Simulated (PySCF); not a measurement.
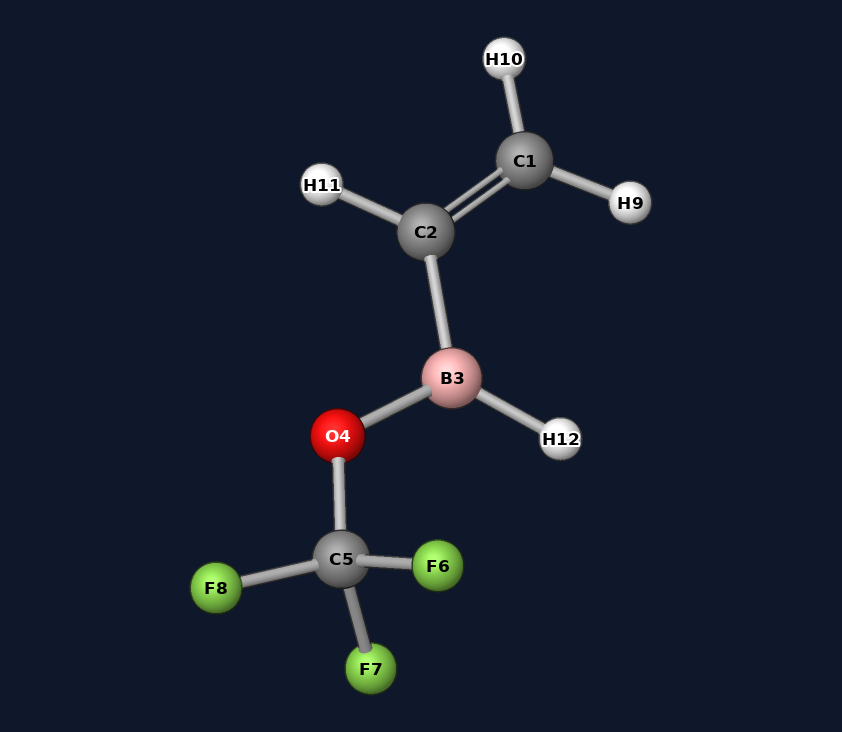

The questions are on isotropic NMR shieldings of the H atoms. The geometry was computed by an optimisation with GFN2-xTB. No frequency run is at hand to confirm it as a minimum. Level of theory: GIAO PBE0/pcSseg-1 NMR shielding, non-relativistic, gas phase (PySCF 2.14.0).

**Which H atom is the most shielded (lowest chemical shift)?**

H12 (26.22 ppm).

**Which H atom is the least shielded (highest chemical shift)?**

H10 (24.55 ppm).

**How wide is the range of H shifts?**

1.67 ppm.

Give the isotropic NMR shieldings of the H atoms atom by atom.

```csv
atom,σ (ppm)
H9,24.76
H10,24.55
H11,24.95
H12,26.22
```

The geometry is semi-empirical. Around B such bond lengths and angles can be off by a tenth of an ångström or more and by several degrees, and values that hang on the shape move with them.

Timing: the PBE0/pcSseg-1 NMR shielding run behind this (12 atoms in its input) took 28 s of wall time on one thread of Arm Neoverse N1, with a peak memory of 0.71 GiB. The host was shared with other jobs, which can slow a run.
